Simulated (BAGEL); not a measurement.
# C2H5Mg (SMILES C[CH2][Mg]): ROHF/6-31G(d) (density fitting with qzvpp-jkfit, spherical functions)

Aim: the vertical doublet–quartet gap of C2H5Mg at ROHF/6-31G* (density fitting with qzvpp-jkfit, spherical functions), from 2 runs. 

The results are computed with BAGEL 1.2.2.

## (1) Starting point

The species is C2H5Mg (8 atoms), meant as a doublet with charge 0. SMILES: `C[CH2][Mg]`. Geometry: relaxed at PBE0-D4/def2-TZVP.

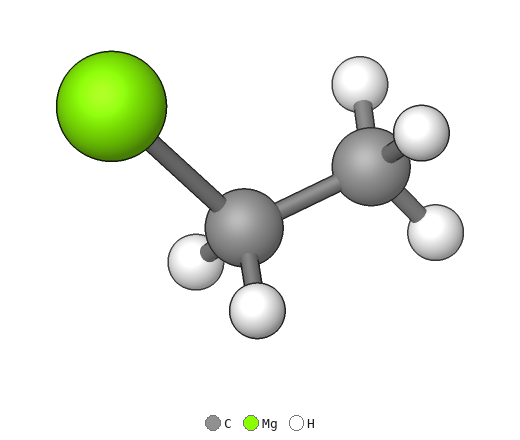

Viewed from a chosen angle; carbon grey, magnesium green, hydrogen white.

## (2) The energy at ROHF/6-31G(d) (density fitting with qzvpp-jkfit, spherical functions)

Contents of calc.json:

```json
{ "bagel" : [

{
  "title" : "molecule",
  "basis" : "6-31gs.json",
  "df_basis" : "qzvpp-jkfit",
  "angstrom" : true,
  "geometry" : [
    { "atom" : "C", "xyz" : [      -0.504000,       0.584100,      -0.268400 ] },
    { "atom" : "C", "xyz" : [       0.312100,      -0.638400,       0.131900 ] },
    { "atom" : "Mg", "xyz" : [       2.136000,      -0.216800,       1.176100 ] },
    { "atom" : "H", "xyz" : [      -1.426400,       0.315800,      -0.799200 ] },
    { "atom" : "H", "xyz" : [       0.054600,       1.252400,      -0.931000 ] },
    { "atom" : "H", "xyz" : [      -0.804700,       1.179700,       0.599100 ] },
    { "atom" : "H", "xyz" : [       0.592000,      -1.230700,      -0.747400 ] },
    { "atom" : "H", "xyz" : [      -0.267500,      -1.303400,       0.783000 ] }
  ]
},

{ "title" : "rohf", "nopen" : 1 },

{ "title" : "print", "file" : "orbitals.molden", "orbitals" : true }

]}
```

The basis set 6-31G* is read from a file made from the Basis Set Exchange's data (not shown).

The run is started by

```console
$ BAGEL_NUM_THREADS=1 BAGEL calc.json > calc.out
```

What it wrote:

```text
* using 1 threads per process

  ===============================================================
  ===============================================================

  *** Geometry ***

  { "atom" : "C", "xyz" : [     -0.952422,      1.103789,     -0.507202 ] },
  { "atom" : "C", "xyz" : [      0.589784,     -1.206401,      0.249255 ] },
  { "atom" : "Mg", "xyz" : [      4.036455,     -0.409693,      2.222507 ] },
  { "atom" : "H", "xyz" : [     -2.695505,      0.596776,     -1.510269 ] },
  { "atom" : "H", "xyz" : [      0.103179,      2.366693,     -1.759335 ] },
  { "atom" : "H", "xyz" : [     -1.520663,      2.229310,      1.132135 ] },
  { "atom" : "H", "xyz" : [      1.118718,     -2.325686,     -1.412381 ] },
  { "atom" : "H", "xyz" : [     -0.505502,     -2.463069,      1.479656 ] },

  Number of auxiliary basis functions:      352

  Since a DF basis is specified, we compute 2- and 3-index integrals:
    o Being stored without compression. Storage requirement is 0.009 GB

  Number of basis functions:       56
  Number of electrons      :       29

    * METHOD: MOLECULE                             0.11

  *** Open-shell HF ***

  === Nuclear Repulsion ===
    76.8076648084

      * DIIS with orbital gradients will be used.

  === ROHF iteration (6-31gs.json) ===
      0       -278.09193705          0.03631328           0.03
      1       -278.16815460          0.01827810           0.03
      2       -278.18711094          0.01079354           0.03
      3       -278.19538804          0.00183880           0.03
      4       -278.19750531          0.00118352           0.03
      5       -278.19851843          0.00068472           0.04
      6       -278.19887821          0.00011574           0.04
      7       -278.19903254          0.00004571           0.03
      8       -278.19902249          0.00001810           0.03
      9       -278.19902301          0.00000544           0.04
     10       -278.19902312          0.00000148           0.03
     11       -278.19902359          0.00000049           0.03
     12       -278.19902357          0.00000014           0.03
     13       -278.19902355          0.00000007           0.03
     14       -278.19902354          0.00000004           0.03
     15       -278.19902354          0.00000001           0.03
    * SCF iteration converged.

    * S^2 (ROHF) is 0.7500

    * Permanent dipole moment:
           (   -0.353916,    -0.001197,    -0.198832) a.u.

    * METHOD: ROHF                                 0.63

    * METHOD: PRINT                                0.01

  ===============================================================
```

Run time: 0.86 s. Hardware: 1 thread of Arm Neoverse V1, shared host.

## (3) The quartet

Contents of calc.json:

```json
{ "bagel" : [

{
  "title" : "molecule",
  "basis" : "6-31gs.json",
  "df_basis" : "qzvpp-jkfit",
  "angstrom" : true,
  "geometry" : [
    { "atom" : "C", "xyz" : [   -0.504000,    0.584100,   -0.268400 ] },
    { "atom" : "C", "xyz" : [    0.312100,   -0.638400,    0.131900 ] },
    { "atom" : "Mg", "xyz" : [    2.136000,   -0.216800,    1.176100 ] },
    { "atom" : "H", "xyz" : [   -1.426400,    0.315800,   -0.799200 ] },
    { "atom" : "H", "xyz" : [    0.054600,    1.252400,   -0.931000 ] },
    { "atom" : "H", "xyz" : [   -0.804700,    1.179700,    0.599100 ] },
    { "atom" : "H", "xyz" : [    0.592000,   -1.230700,   -0.747400 ] },
    { "atom" : "H", "xyz" : [   -0.267500,   -1.303400,    0.783000 ] }
  ]
},
{
  "title" : "rohf",
  "nopen" : 3
},
{
  "title" : "print",
  "file" : "orbitals.molden",
  "orbitals" : true
}

]}
```

The basis set 6-31G* is read from a file made from the Basis Set Exchange's data (not shown).

The run is started by

```console
$ BAGEL_NUM_THREADS=1 BAGEL calc.json > calc.out
```

What it wrote:

```text
* using 1 threads per process

  ===============================================================
  ===============================================================

  *** Geometry ***

  { "atom" : "C", "xyz" : [     -0.952422,      1.103789,     -0.507202 ] },
  { "atom" : "C", "xyz" : [      0.589784,     -1.206401,      0.249255 ] },
  { "atom" : "Mg", "xyz" : [      4.036455,     -0.409693,      2.222507 ] },
  { "atom" : "H", "xyz" : [     -2.695505,      0.596776,     -1.510269 ] },
  { "atom" : "H", "xyz" : [      0.103179,      2.366693,     -1.759335 ] },
  { "atom" : "H", "xyz" : [     -1.520663,      2.229310,      1.132135 ] },
  { "atom" : "H", "xyz" : [      1.118718,     -2.325686,     -1.412381 ] },
  { "atom" : "H", "xyz" : [     -0.505502,     -2.463069,      1.479656 ] },

  Number of auxiliary basis functions:      352

  Since a DF basis is specified, we compute 2- and 3-index integrals:
    o Being stored without compression. Storage requirement is 0.009 GB

  Number of basis functions:       56
  Number of electrons      :       29

    * METHOD: MOLECULE                             0.11

  *** Open-shell HF ***

  === Nuclear Repulsion ===
    76.8076648084

      * DIIS with orbital gradients will be used.

  === ROHF iteration (6-31gs.json) ===
      0       -277.95596768          0.02806008           0.04
      1       -278.05785277          0.01241596           0.04
      2       -278.07862239          0.00553059           0.04
      3       -278.08345630          0.00255129           0.04
      4       -278.08554465          0.00062568           0.04
      5       -278.08589449          0.00023475           0.04
      6       -278.08596925          0.00012227           0.04
      7       -278.08599359          0.00005028           0.04
      8       -278.08599863          0.00002166           0.04
      9       -278.08600001          0.00000779           0.04
     10       -278.08599970          0.00000327           0.04
     11       -278.08599964          0.00000138           0.04
     12       -278.08599955          0.00000063           0.04
     13       -278.08599955          0.00000029           0.04
     14       -278.08599955          0.00000013           0.04
     15       -278.08599955          0.00000006           0.04
     16       -278.08599956          0.00000005           0.04
     17       -278.08599956          0.00000004           0.04
     18       -278.08599956          0.00000004           0.04
     19       -278.08599956          0.00000004           0.04
     20       -278.08599956          0.00000004           0.04
     21       -278.08599956          0.00000004           0.04
     22       -278.08599956          0.00000004           0.04
     23       -278.08599956          0.00000004           0.04
     24       -278.08599956          0.00000005           0.04
     25       -278.08599956          0.00000006           0.04
     26       -278.08599956          0.00000003           0.04
     27       -278.08599956          0.00000003           0.04
     28       -278.08599956          0.00000002           0.04
     29       -278.08599956          0.00000001           0.04
     30       -278.08599956          0.00000000           0.04
    * SCF iteration converged.

    * S^2 (ROHF) is 3.7500

    * Permanent dipole moment:
           (    1.589928,     0.138070,     0.899386) a.u.

    * METHOD: ROHF                                 1.21

    * METHOD: PRINT                                0.01

  ===============================================================
```

Run time: 1.4 s. Hardware: 1 thread of Arm Neoverse V1, shared host.

## (4) Outcome

At ROHF/6-31G* (density fitting with qzvpp-jkfit, spherical functions):

```
                                        quantity          value
                           doublet: total energy  -278.19902 Eh
                          doublet: dipole moment         1.03 D
                                   doublet: ⟨S²⟩          0.750
                           quartet: total energy  -278.08600 Eh
                          quartet: dipole moment         4.66 D
                                   quartet: ⟨S²⟩          3.750
vertical energy of the quartet above the doublet       3.076 eV
```

In words: At this shape the quartet lies 3.08 eV (297 kJ/mol) above the doublet.
